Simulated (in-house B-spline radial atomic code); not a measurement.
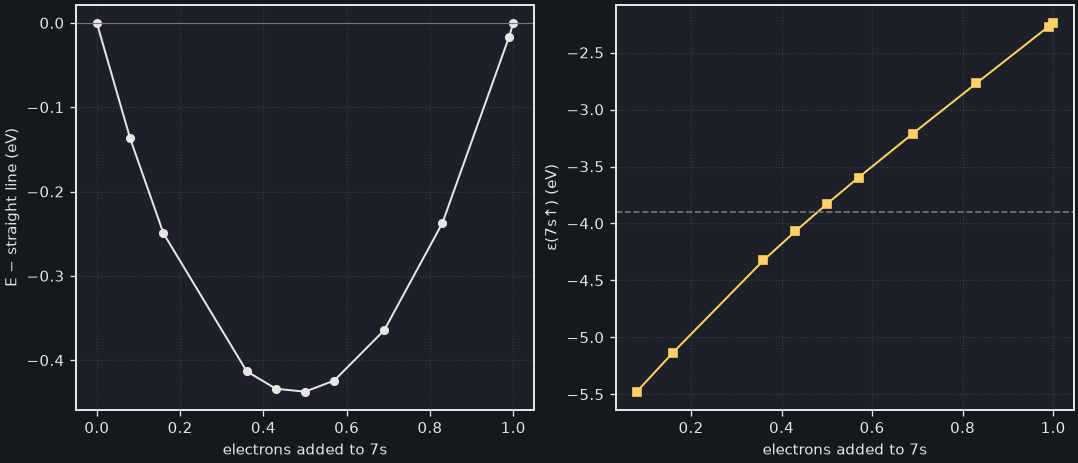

Method: scalar-relativistic (spin-free one-electron X2C) TPSS, spin-polarised, spherical fractional occupations, Fermi nucleus, basis-set limit; computed with an in-house B-spline radial code. The occupation of the 7s shell is varied from Fr⁺ ([Rn]) to Fr ([Rn] 7s1 (high spin)), with spherical fractional occupations. The plot shows the total energy less the straight line between the end points, and the eigenvalue of 7s↑ (the dashed line is minus the energy to take the whole electron out).

Describe the curve.

Answer. The curve is convex (below the straight line), with the largest deviation among the points computed, −0.44 eV, at 0.5. The end points differ by 3.90 eV, the energy to take the electron out. The eigenvalue, which is the slope of the energy (Janak's theorem), moves from −5.48 eV at 0.08 to −2.24 eV at 1; for a straight line it would stay constant, and a parabola would sag by an eighth of this change, scaled to a whole electron, 0.44 eV. Convexity is the delocalisation error: fractional charges are too low in energy.

Run times: 11 timed runs behind this took 0.53 to 0.76 s of wall time each (median 0.57 s), on one thread (processor not recorded).
